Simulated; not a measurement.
**SiHF₂: geometry relaxation**

- system: SiHF₂, multiplicity 2
- method: wB97X-V/def2-SVP, UKS

Figures and captions count atoms from 1; the log counts them from 0 in places.

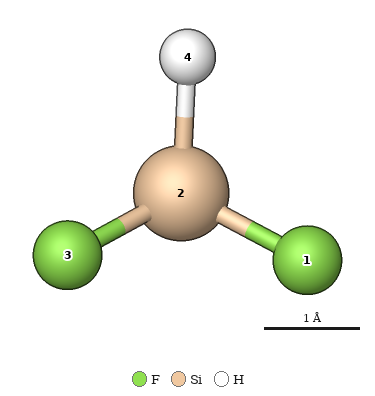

**Figure 1.** The starting structure (ball-and-stick view, seen at a tilt; atoms are numbered from 1 in the order of the input). Bond lengths as drawn: F–Si 1.58 Å and H–Si 1.46 Å.

**The input**
```yaml
crystal:
  periodic: [false, false, false]
  atoms:
    - symbol: F
      position_ang: [-0.339600, -0.621400, 1.420100]
    - symbol: Si
      position_ang: [0.095900, -0.000200, 0.037800]
    - symbol: F
      position_ang: [-0.033500, 1.566800, 0.156500]
    - symbol: H
      position_ang: [1.484600, -0.363000, -0.254200]
basis:
  gaussian: {orbitals: def2-SVP}
relax: {}
magnetization: {spin_polarized: true, initial_magnetization: 1}
hamiltonian: {xc: {name: wB97X-V}}
```

Hardware: 1 thread of Arm Neoverse V1, 24 GiB of memory available, shared host.

Run as:
```bash
dft run input.yaml --threads 1 --pin off --max-ram 3480MiB --events-out events.jsonl --progress --plain --runs-dir runs
```

**Output**
```
The last accepted step is kept in runs//last_step.txt (removed where the run ends without a failure and the disk answers)
Functional definition: wB97X-V
  name "wB97X-V"
  parameter omega = 0.3/bohr
  parameter cx = 0.167
  parameter cx1 = 0.603
  parameter cx2 = 1.194
  parameter css0 = 0.556
  parameter css1 = -0.257
  parameter cos0 = 1.219
  parameter cos1 = -1.850
  parameter b = 6.0
  parameter c = 0.01
  exchange = spin_sum(e_x_unif_sr(omega)*poly(b97_u_x, 1 - cx, cx1, cx2)) + cx*exact_x_sr(omega) + exact_x_lr(omega)
  correlation = spin_sum(e_c_pw_same_spin*poly(b97_u_same, css0, css1))
      + integral(e_c_pw_opposite_spin*poly(b97_u_opposite, cos0, cos1)) + vv10(b, c)
501 factors; integrals over basis functions are off by at most 4.4e-4 eV
168 factors; integrals over basis functions are off by at most 6.9e-7 eV
mean field evaluation 1: about -13316.4725 eV, gradient 2.6e1 eV
mean field evaluation 2: about -13316.4560 eV, gradient 2.9e1 eV
mean field evaluation 4: about -13318.8628 eV, gradient 3.4e-1 eV
mean field evaluation 8: about -13318.8677 eV, gradient 8.4e-3 eV
mean field -13318.86772051 eV, -489.4593608759 hartree, gradient 6.7e-5 eV, S^2 0.751409; 0 other end points of the search recorded, 0 dependent functions left out
the calculation of the forces begins
reference -13318.86772028 eV, -489.4593608676 hartree; 17, 16 occupied and 34, 35 virtual orbitals, 501 factors
relax step   1: F+E_penalty+E_count = -13318.86772051 eV  Δ(F+E_penalty+E_count) = +0.000e0 eV  max|allowed force component| = 1.748e0 eV/Å  Δτ_max = 0.0000 Å  (25 SCF iters, accepted)
these checks for a lower state are left out or cut short: starts, cluster_reference, orbital_swaps, neighbouring_geometries, increment
501 factors; integrals over basis functions are off by at most 4.5e-4 eV
168 factors; integrals over basis functions are off by at most 7.3e-7 eV
mean field evaluation 16: about -13318.9109 eV, gradient 2.1e0 eV
mean field -13318.93564675 eV, -489.4618571192 hartree, gradient 3.2e-5 eV, S^2 0.751693; 0 other end points of the search recorded, 0 dependent functions left out
the calculation of the forces begins
reference -13318.93564647 eV, -489.4618571088 hartree; 17, 16 occupied and 34, 35 virtual orbitals, 501 factors
relax step   2: F+E_penalty+E_count = -13318.93564675 eV  Δ(F+E_penalty+E_count) = -6.793e-2 eV  max|allowed force component| = 9.321e-1 eV/Å  Δτ_max = 0.0362 Å  (27 SCF iters, accepted)
these checks for a lower state are left out or cut short: starts, cluster_reference, orbital_swaps, neighbouring_geometries, increment
501 factors; integrals over basis functions are off by at most 4.7e-4 eV
168 factors; integrals over basis functions are off by at most 7.4e-7 eV
mean field -13318.95886321 eV, -489.4627103085 hartree, gradient 3.5e-5 eV, S^2 0.751774; 0 other end points of the search recorded, 0 dependent functions left out
the calculation of the forces begins
reference -13318.95886292 eV, -489.4627102976 hartree; 17, 16 occupied and 34, 35 virtual orbitals, 501 factors
relax step   3: F+E_penalty+E_count = -13318.95886321 eV  Δ(F+E_penalty+E_count) = -2.322e-2 eV  max|allowed force component| = 1.014e-1 eV/Å  Δτ_max = 0.0217 Å  (26 SCF iters, accepted)
these checks for a lower state are left out or cut short: starts, cluster_reference, orbital_swaps, neighbouring_geometries, increment
501 factors; integrals over basis functions are off by at most 4.7e-4 eV
168 factors; integrals over basis functions are off by at most 7.4e-7 eV
mean field -13318.95912791 eV, -489.4627200359 hartree, gradient 6.3e-6 eV, S^2 0.751796; 0 other end points of the search recorded, 0 dependent functions left out
the calculation of the forces begins
reference -13318.95912761 eV, -489.4627200249 hartree; 17, 16 occupied and 34, 35 virtual orbitals, 501 factors
relax step   4: F+E_penalty+E_count = -13318.95912791 eV  Δ(F+E_penalty+E_count) = -2.647e-4 eV  max|allowed force component| = 2.479e-2 eV/Å  Δτ_max = 0.0055 Å  (25 SCF iters, accepted)
these checks for a lower state are left out or cut short: starts, cluster_reference, orbital_swaps, neighbouring_geometries, increment
501 factors; integrals over basis functions are off by at most 4.7e-4 eV
168 factors; integrals over basis functions are off by at most 7.4e-7 eV
mean field evaluation 32: about -13318.9562 eV, gradient 1.0e-1 eV
mean field -13318.95917201 eV, -489.4627216566 hartree, gradient 6.8e-5 eV, S^2 0.751787; 0 other end points of the search recorded, 0 dependent functions left out
the calculation of the forces begins
reference -13318.95917171 eV, -489.4627216456 hartree; 17, 16 occupied and 34, 35 virtual orbitals, 501 factors
relax step   5: F+E_penalty+E_count = -13318.95917201 eV  Δ(F+E_penalty+E_count) = -4.410e-5 eV  max|allowed force component| = 2.595e-3 eV/Å  Δτ_max = 0.0017 Å  (21 SCF iters, accepted)
```

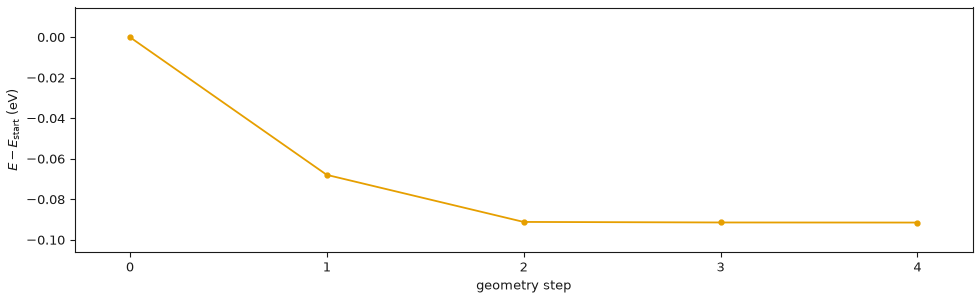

**Figure 2.** Progress of the relaxation, step by step (the first geometry is step 0 here and step 1 in the log).

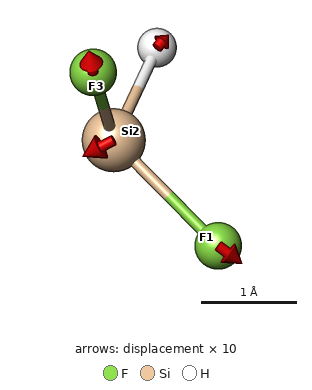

**Figure 3.** The starting structure with the displacements as red arrows, magnified 10 times (ball-and-stick view, seen at an oblique angle). The two geometries are laid on each other by the best rigid fit. The energy falls by 0.091 eV in 4 geometry steps. Largest force component: 1.7 eV/Å at the start, 0.0026 eV/Å at the end. The atom that moves furthest after the best rigid fit is Si2 (0.039 Å). Largest moves by element: Si 0.039 Å, F 0.033 Å, H 0.020 Å. Among the contacts that change: F1–Si2 1.577 → 1.621 Å, Si2–H4 1.465 → 1.499 Å. (Atoms are counted from 1 in the order of the input.)

```
501 factors; integrals over basis functions are off by at most 4.7e-4 eV
168 factors; integrals over basis functions are off by at most 7.4e-7 eV
mean field -13318.95917201 eV, -489.4627216566 hartree, gradient 6.8e-5 eV, S^2 0.751787; 1 other end points of the search recorded, 0 dependent functions left out
the calculation of the forces begins
reference -13318.95917171 eV, -489.4627216456 hartree; 17, 16 occupied and 34, 35 virtual orbitals, 501 factors
Total energy: -13318.95917171 eV, -489.4627216456 hartree
Atom 0 at    -0.340080    -0.640260     1.446874 Å, force    -0.000241     0.002595    -0.000647 eV/Å
Atom 1 at     0.070602    -0.012430     0.010456 Å, force     0.000967    -0.000593    -0.000784 eV/Å
Atom 2 at    -0.026903     1.598791     0.153928 Å, force    -0.000845    -0.001742     0.001858 eV/Å
Atom 3 at     1.503781    -0.363902    -0.251058 Å, force     0.000119    -0.000260    -0.000427 eV/Å
Dipole moment:     0.087294    -0.169287    -0.272017 e Å
```

**Trajectory as extended XYZ (Å, eV, eV/Å), 5 frames, from step=1 to step=5**
```
4
Properties=species:S:1:pos:R:3:forces:R:3 step=1 energy=-13318.86772
F    -0.3396   -0.6214    1.4201   -0.3581  -0.6674   1.5583
Si    0.0959   -0.0002    0.0378   -0.2608  -0.9723  -1.7476
F    -0.0335    1.5668    0.1565   -0.0239   1.7230   0.1778
H     1.4846   -0.3630   -0.2542    0.6428  -0.0834   0.0116
4
Properties=species:S:1:pos:R:3:forces:R:3 step=2 energy=-13318.93565
F    -0.3309   -0.6300    1.4312   -0.2564  -0.3686   0.8236
Si    0.0680   -0.0086    0.0164    0.1646  -0.5072  -0.8388
F    -0.0219    1.5786    0.1558   -0.0746   0.9321   0.0724
H     1.4922   -0.3578   -0.2433    0.1664  -0.0564  -0.0572
4
Properties=species:S:1:pos:R:3:forces:R:3 step=3 energy=-13318.95886
F    -0.3419   -0.6407    1.4466    0.0030  -0.0055   0.0529
Si    0.0724   -0.0107    0.0139    0.0141  -0.0605  -0.1014
F    -0.0287    1.5992    0.1531    0.0103   0.0471   0.0225
H     1.5056   -0.3655   -0.2535   -0.0274   0.0188   0.0260
4
Properties=species:S:1:pos:R:3:forces:R:3 step=4 energy=-13318.95913
F    -0.3390   -0.6411    1.4468   -0.0083   0.0062  -0.0027
Si    0.0690   -0.0125    0.0099    0.0248   0.0014   0.0085
F    -0.0257    1.5989    0.1533   -0.0097  -0.0036   0.0029
H     1.5031   -0.3631   -0.2498   -0.0068  -0.0041  -0.0087
4
Properties=species:S:1:pos:R:3:forces:R:3 step=5 energy=-13318.95917
F    -0.3401   -0.6403    1.4469   -0.0002   0.0026  -0.0006
Si    0.0706   -0.0124    0.0105    0.0010  -0.0006  -0.0008
F    -0.0269    1.5988    0.1539   -0.0008  -0.0017   0.0019
H     1.5038   -0.3639   -0.2511    0.0001  -0.0003  -0.0004
```

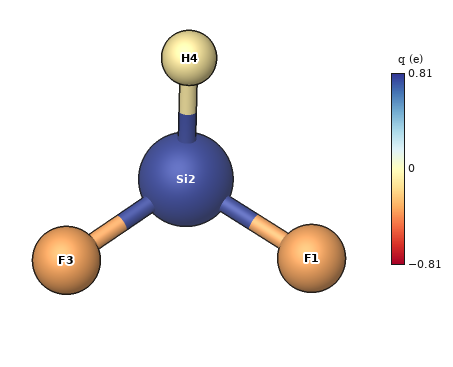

**Figure 4.** Mulliken charges, as the colour of each atom (ball-and-stick view, seen on its broad side; atoms are numbered from 1 in the order of the input). By element: F −0.34, Si +0.77 and H −0.10 e.

**Summary**

- outcome: converged
- total energy: −489.462722 hartree
- basis functions: 51
- largest force: 0.003 eV/Å
- ⟨S²⟩: 0.752
- SCF solution under orbital rotations: stable
- dipole moment: 1.60 D
- wall time: 31 s
- peak memory: 0.19 GiB
